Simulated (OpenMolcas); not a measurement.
**AlH₂O: energy and gradient calculation**

The run: energy and gradient calculation of AlH₂O, multiplicity 2. Method and program: HF/STO-3G, UHF (OpenMolcas 26.06).

The geometry comes from this level: PBE0-D4/def2-TZVP.

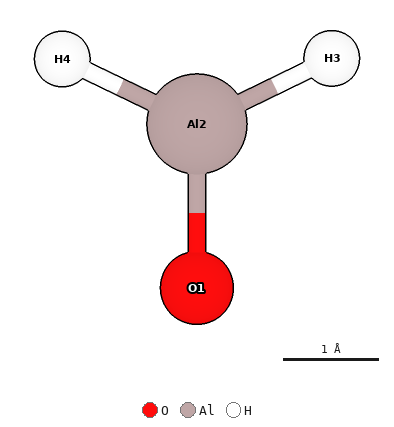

Fig. 1: The structure as given in the input (ball-and-stick view, seen on its broad side; atoms are numbered from 1 in the order of the input). Sticks mark near contacts. Bond lengths as drawn: Al–H 1.58 Å and Al–O 1.73 Å.

### Key numbers

- outcome: converged
- total energy: −314.004284 hartree
- basis functions: 16
- largest force: 2.374 eV/Å
- ⟨S²⟩: 0.756
- dipole moment: 1.20 debye
- hardware: 1 thread of AMD EPYC (Zen 3), 192 GiB of memory available, shared host
- wall time: 3.9 s
- peak memory: 0.37 GiB

### Input file
```
&GATEWAY
BASLIB=$CurrDir
COORD=mol.xyz
BASIS=STO-3G
GROUP=NoSym
&SEWARD
&SCF
UHF
SPIN=2
THRESHOLDS=1e-10 1e-07 1e-07 1e-05
PRORBITALS=1 1
&ALASKA
```

### File mol.xyz
```
4

O      0.062600    -0.856300     1.401400
Al     0.011300     0.029900    -0.080400
H     -1.149600    -0.360800    -1.076000
H      1.131100     1.126800    -0.265300
```

Command:
```bash
export MOLCAS_MEM=1860
pymolcas test.inp > test.log
```

### The program's output
```
--- Start Module: gateway ---

                                              &GATEWAY

                       available to each process: 1.9 GB of memory, 1 thread

 Basis Set     1 Label: O.STO-3G
 Basis set is read from library:.
 basistype.tbl is not found

 Basis Set     2 Label: AL.STO-3G
 Basis set is read from library:.
 basistype.tbl is not found

 Basis Set     3 Label: H.STO-3G
 Basis set is read from library:.
 basistype.tbl is not found

++    Symmetry information:
      ---------------------

                    Character Table for C1

                             E
                    a        1  x, y, xy, Rz, z, xz, Ry, yz, Rx, I
--

++    Basis set information:
      ----------------------

      Basis set label: O.STO-3G.........

      Electronic valence basis set:
      ------------------
      Associated Effective Charge   8.000000 au
      Associated Actual Charge      8.000000 au
      Nuclear Model: Point charge

      Shell  nPrim  nBasis  Cartesian Spherical Contaminant
         s       6       2        X
         p       3       1        X

      Basis set label: AL.STO-3G.........

      Electronic valence basis set:
      ------------------
      Associated Effective Charge  13.000000 au
      Associated Actual Charge     13.000000 au
      Nuclear Model: Point charge

      Shell  nPrim  nBasis  Cartesian Spherical Contaminant
         s       9       3        X
         p       6       2        X

      Basis set label: H.STO-3G.........

      Electronic valence basis set:
      ------------------
      Associated Effective Charge   1.000000 au
      Associated Actual Charge      1.000000 au
      Nuclear Model: Point charge

      Shell  nPrim  nBasis  Cartesian Spherical Contaminant
         s       3       1        X
--

++    Molecular structure info:
      -------------------------

                    ************************************************
                    **** Cartesian Coordinates / bohr, angstrom ****
                    ************************************************

     Center  Label                x              y              z                     x              y              z
        1      O1               0.118297      -1.618172       2.648262              0.062600      -0.856300       1.401400
        2      AL2              0.021354       0.056503      -0.151934              0.011300       0.029900      -0.080400
        3      H3              -2.172429      -0.681813      -2.033345             -1.149600      -0.360800      -1.076000
        4      H4               2.137469       2.129343      -0.501344              1.131100       1.126800      -0.265300

                    ***************************************
                    *    InterNuclear Distances / bohr    *
                    ***************************************

               1 O1            2 AL2           3 H3            4 H4
    1 O1       0.000000
    2 AL2      3.264205        0.000000
    3 H3       5.295436        2.982868        0.000000
    4 H4       5.295371        2.982734        5.368878        0.000000

                    *******************************************
                    *    InterNuclear Distances / angstrom    *
                    *******************************************

               1 O1            2 AL2           3 H3            4 H4
    1 O1       0.000000
    2 AL2      1.727343        0.000000
    3 H3       2.802224        1.578466        0.000000
    4 H4       2.802190        1.578395        2.841088        0.000000

                    **************************************
                    *    Valence Bond Angles / degree    *
                    **************************************
                          Atom centers                 Phi
                      3 H3       2 AL2      4 H4       128.31
--

            Nuclear Potential Energy             43.78513096 au

--- Stop Module: gateway /rc=_RC_ALL_IS_WELL_ ---

--- Start Module: seward ---

                                              &SEWARD

                       available to each process: 1.9 GB of memory, 1 thread

               SEWARD will generate:
                  Multipole Moment integrals up to order  2
                  Kinetic Energy integrals
                  Nuclear Attraction integrals (point charge)
                  One-Electron Hamiltonian integrals
                  Velocity integrals
                  Orbital angular momentum around (  0.0541  -0.5090   0.7936 )
                  Velocity quadrupole around (  0.0541  -0.5090   0.7936 )
                  Two-Electron Repulsion integrals

                   Integrals are discarded if absolute value <: 1.00E-14
                   Integral cutoff threshold is set to       <: 1.00E-16

            Nuclear Potential Energy             43.78513096 au

      Basis set specifications :
      Symmetry species         a
      Basis functions           16

--- Stop Module: seward /rc=_RC_ALL_IS_WELL_ ---
--- Module seward spent 1 second ---

--- Start Module: scf ---

                                                &SCF

                       available to each process: 1.9 GB of memory, 1 thread

++    Input section:
      --------------

      Header of the integral files:

      Cartesian coordinates in angstrom:
      -----------------------------------------------------
      No.  Label        X            Y            Z
      -----------------------------------------------------
       1   O1         0.06260000  -0.85630000   1.40140000
       2   AL2        0.01130000   0.02990000  -0.08040000
       3   H3        -1.14960000  -0.36080000  -1.07600000
       4   H4         1.13110000   1.12680000  -0.26530000
      -----------------------------------------------------
      Nuclear repulsion energy =   43.78513096
--

++    Orbital specifications:
      -----------------------

      Symmetry species               1
                                     a
      Frozen orbitals                0
      Occupied orbitals alpha       12
      Occupied orbitals beta        11
      Secondary orbitals alpha       4
      Secondary orbitals beta        5
      Deleted orbitals               0
      Total number of orbitals      16
      Number of basis functions     16
--

      Molecular charge                           0.000

++    Optimization specifications:
      ----------------------------

      SCF Algorithm: Conventional USCF
      D(i)-D(i-1) density differences are used
      Number of density matrices in core                 5
      Maximum number of NDDO SCF iterations            400
      Maximum number of HF SCF iterations              400
      Threshold for SCF energy change             1.00E-10
      Threshold for density matrix                1.00E-07
      Threshold for Fock matrix                   1.00E-07
      Threshold for linear dependence             1.00E-09
      Threshold at which DIIS is turned on        1.50E-01
      Maximum depth in the DIIS procedure                5
      Maximum depth in the BFGS Hessian update          30
      Threshold at which QNR/C2DIIS is turned on  7.50E-02
      Threshold for Norm(delta) (QNR/C2DIIS)      1.00E-05
      All orbitals punched on: UHFORB
--

      Input vectors read from INPORB
      Orbital file label: *Guess orbitals

++ Convergence information
                               UHF SCF        iterations: Energy and convergence statistics

Iter     Tot. SCF        One-elec.       Two-elec.     Energy      Max Dij or  Max Fij      DNorm      TNorm      AccCon     Time
         Energy          Energy          Energy        Change      Delta Norm                                                in Sec.
   1  -313.110338302  -529.911235460   173.015766197   0.00E+00    8.92E-01*   2.52E-01*    7.05E+00   6.02E+01   None         0.
   2  -310.548088433  -521.226815030   166.893595636   2.56E+00*   6.48E-01*   1.48E-01*    6.60E+00   6.01E+01   EDIIS        0.
   3  -313.849927535  -526.100625547   168.465567050  -3.30E+00*   4.79E-01*   1.97E-01*    2.63E+00   5.99E+01   EDIIS        0.
   4  -313.977612013  -526.911638812   169.148895838  -1.28E-01*   2.39E-01*   9.75E-02*    1.39E+00   5.99E+01   EDIIS        0.
   5  -313.999884867  -526.848713113   169.063697285  -2.23E-02*   6.59E-02*   2.34E-02*    4.53E-01   5.99E+01   EDIIS        0.
   6  -314.003061048  -526.844648747   169.056456738  -3.18E-03*   2.41E-02*   1.41E-02*    1.76E-01   5.99E+01   c2DIIS       0.
   7  -314.003953805  -526.854337468   169.065252702  -8.93E-04*   2.19E-02*   4.22E-03*    8.43E-02   5.99E+01   QNRc2DIIS    0.
   8  -314.004125872  -526.845430606   169.056173773  -1.72E-04*   4.65E-02*   2.71E-03*    3.67E-02   5.99E+01   QNRc2DIIS    0.
   9  -314.004281123  -526.842037102   169.052625018  -1.55E-04*   3.28E-03*   7.09E-04*    7.87E-02   5.99E+01   QNRc2DIIS    0.
  10  -314.004283133  -526.842882703   169.053468608  -2.01E-06*   1.99E-03*   2.75E-04*    5.56E-03   5.99E+01   QNRc2DIIS    0.
  11  -314.004283522  -526.843026430   169.053611947  -3.88E-07*   8.44E-05*   1.61E-05*    3.44E-03   5.99E+01   QNRc2DIIS    0.
  12  -314.004283523  -526.843017515   169.053603031  -1.20E-09*   2.28E-05*   3.06E-06*    1.61E-04   5.99E+01   QNRc2DIIS    0.
  13  -314.004283523  -526.843019709   169.053605225  -8.40E-11    1.23E-05*   1.65E-06*    4.10E-05   5.99E+01   QNRc2DIIS    0.
  14  -314.004283523  -526.843020600   169.053606116  -1.90E-11    2.78E-06    3.77E-07*    2.20E-05   5.99E+01   QNRc2DIIS    0.
  15  -314.004283523  -526.843020147   169.053605663  -1.31E-12    1.49E-06    1.17E-07*    4.96E-06   5.99E+01   QNRc2DIIS    0.
  16  -314.004283523  -526.843020381   169.053605897  -2.27E-13    3.94E-07    4.62E-08     2.47E-06   5.99E+01   QNRc2DIIS    0.

       Convergence after  16 Iterations
--

 *****************************************************************************************************************************
 *                                             SCF/KS-DFT Program, Final results                                             *
 *                                                       Final Results                                                       *
 *****************************************************************************************************************************

::    Total SCF energy                               -314.0042835229
      One-electron energy                            -526.8430203814
      Two-electron energy                             169.0536058974
      Nuclear repulsion energy                         43.7851309611
      Kinetic energy (interpolated)                   310.4463537458
      Virial theorem                                    1.0114606911
      Total spin, S(S+1)                                0.7562003753
      Total spin, S                                     0.5030953969
      Max non-diagonal density matrix element           0.0000002432
      Max non-diagonal Fock matrix element              0.0000000399

      All orbitals with orbital energies smaller than  E(LUMO)+0.5 are printed

++    Molecular orbitals:
      -------------------

      Title: UHF orbitals (alpha)

      Molecular orbitals for symmetry species 1: a

          Orbital            1         2         3         4         5         6         7         8         9        10
          Energy          -57.7962  -20.1446   -4.7270   -2.9552   -2.9548   -2.9540   -1.1912   -0.4962   -0.4658   -0.3616
          Occ. No.          1.0000    1.0000    1.0000    1.0000    1.0000    1.0000    1.0000    1.0000    1.0000    1.0000

          Orbital           11        12        13        14        15        16
          Energy           -0.3602   -0.3449    0.3410    0.4287    0.6411    0.7246
          Occ. No.          1.0000    1.0000    0.0000    0.0000    0.0000    0.0000

--

      All orbitals with orbital energies smaller than  E(LUMO)+0.5 are printed

++    Molecular orbitals:
      -------------------

      Title: UHF orbitals (beta)

      Molecular orbitals for symmetry species 1: a

          Orbital            1         2         3         4         5         6         7         8         9        10
          Energy          -57.7973  -20.1160   -4.7292   -2.9580   -2.9573   -2.9554   -1.0153   -0.4852   -0.3566   -0.3125
          Occ. No.          1.0000    1.0000    1.0000    1.0000    1.0000    1.0000    1.0000    1.0000    1.0000    1.0000

          Orbital           11        12        13        14        15        16
          Energy           -0.3013    0.3380    0.3959    0.4399    0.6582    0.7548
          Occ. No.          1.0000    0.0000    0.0000    0.0000    0.0000    0.0000

--

++    Molecular charges:
      ------------------

      Mulliken charges per centre and basis function type
      ---------------------------------------------------

                            O1                      AL2                     H3                      H4
                     alpha        beta       alpha        beta       alpha        beta       alpha        beta
      1s           1.9813      1.9651      2.4603      2.4908      0.6419      0.6247      0.6419      0.6247
      2px          0.9744      0.3334      1.2064      1.2212      0.0000      0.0000      0.0000      0.0000
      2pz          0.8396      0.7185      1.1789      1.2148      0.0000      0.0000      0.0000      0.0000
      2py          0.9207      0.6282      1.1547      1.1786      0.0000      0.0000      0.0000      0.0000
      Total        4.7159      3.6453      6.0003      6.1054      0.6419      0.6247      0.6419      0.6247
      Total              8.3612                 12.1057                  1.2666                  1.2666

      Charge           -0.3612                  0.8943                 -0.2666                 -0.2666

      Total electronic charge=   23.000000

      Total            charge=   -0.000000
--

++    Molecular orbitals:
      -------------------

      Title: Natural orbitals

      Molecular orbitals for symmetry species 1: a

          Orbital            1         2         3         4         5         6         7         8         9        10
          Energy          -57.7968  -20.1274   -4.7281   -2.9562   -2.9563   -2.9547   -0.7700   -0.5540   -0.3601   -0.3304
          Occ. No.          2.0000    2.0000    2.0000    2.0000    2.0000    2.0000    2.0000    2.0000    1.9999    1.9991

          Orbital           11        12        13        14        15        16
          Energy           -0.6088   -0.0157    0.5594    0.3392    0.7297    0.5233
          Occ. No.          1.9980    1.0000    0.0020    0.0009    0.0001    0.0000

--

++    Molecular properties:
      ---------------------

      Charge (e):
                      =   -0.0000
      Dipole Moment (debye):
      Origin of the operator (angstrom)=    0.0286   -0.2693    0.4199
                   X= -3.5309E-02               Y=  6.1660E-01               Z= -1.0316E+00           Total=  1.2024E+00
      Quadrupole Moment (debye*angstrom):
      Origin of the operator (angstrom)=    0.0286   -0.2693    0.4199
                  XX= -1.6251E+01              XY= -2.2266E+00              XZ= -1.4488E+00              YY= -1.6020E+01
                  YZ=  2.2300E+00              ZZ= -1.8235E+01
      In traceless form (debye*angstrom)
                  XX=  8.7626E-01              XY= -3.3399E+00              XZ= -2.1731E+00              YY=  1.2232E+00
                  YZ=  3.3449E+00              ZZ= -2.0994E+00
--

--- Stop Module: scf /rc=_RC_ALL_IS_WELL_ ---
--- Module scf spent 1 second ---

--- Start Module: alaska ---

                                              &ALASKA

                       available to each process: 1.9 GB of memory, 1 thread

                     Threshold for contributions to the gradient: 1.000E-07

                    ********************************************
                    * Symmetry Adapted Cartesian Displacements *
                    ********************************************

           Irreducible representation : a
           Basis function(s) of irrep: x, y, xy, Rz, z, xz, Ry, yz, Rx, I

 Basis Label        Type   Center Phase
   1   O1           x         1     1
   2   O1           y         1     1
   3   O1           z         1     1
   4   AL2          x         2     1
   5   AL2          y         2     1
   6   AL2          z         2     1
   7   H3           x         3     1
   8   H3           y         3     1
   9   H3           z         3     1
  10   H4           x         4     1
  11   H4           y         4     1
  12   H4           z         4     1

                     No automatic utilization of translational and rotational invariance of the energy is employed.

 Conventional ERI gradients!

 **************************************************
 *              Molecular gradients               *
 **************************************************

  Irreducible representation: a
 ------------------------------------------------------------------------------------------
                              X                       Y                       Z
 ------------------------------------------------------------------------------------------
  O1                3.81242778236701E-04   -6.62719791011401E-03    1.10860051933326E-02
  AL2               6.98763418912896E-04   -1.15408305432254E-02    1.92952817442178E-02
  H3               -3.47506804312143E-02   -1.32275289116341E-02   -2.73552984512406E-02
  H4                3.36706742340644E-02    3.13955573649762E-02   -3.02598848631774E-03
 ------------------------------------------------------------------------------------------

--- Stop Module: alaska /rc=_RC_ALL_IS_WELL_ ---

.##################.
.# Happy landing! #.
.##################.

    Timing: Wall=3.34 User=2.38 System=0.69
```

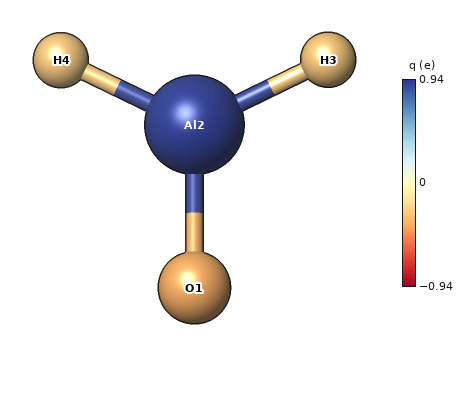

Fig. 2: Mulliken charges, as the colour of each atom (ball-and-stick view, seen on its broad side; atoms are numbered from 1 in the order of the input). By element: O −0.36, Al +0.89 and H −0.27 e.
